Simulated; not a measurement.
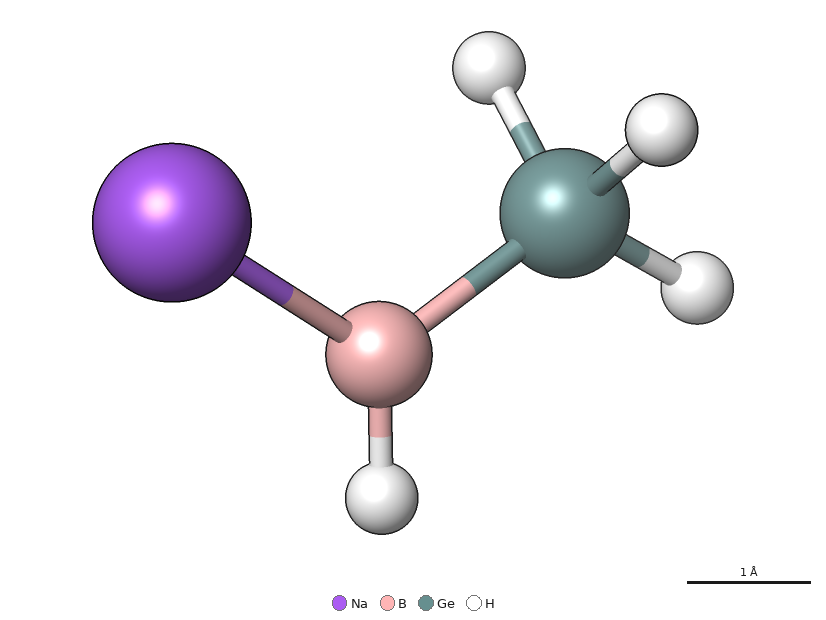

(Drawn from a calculation with the program.)

A ball-and-stick model of a molecule.

What does the picture show?

The molecule is BGeH4Na. Its SMILES string is `[Na][BH][GeH3]`. Among its groups: B–H bond. This geometry has Cs symmetry. Coordination: 1 B trigonal planar; 1 Ge tetrahedral.

The PBE0-D4/def2-TZVP relaxation behind this (7 atoms in its input) took 22 s of wall time on 2 threads of Arm Neoverse V2. The host was shared, and the program was a development build.
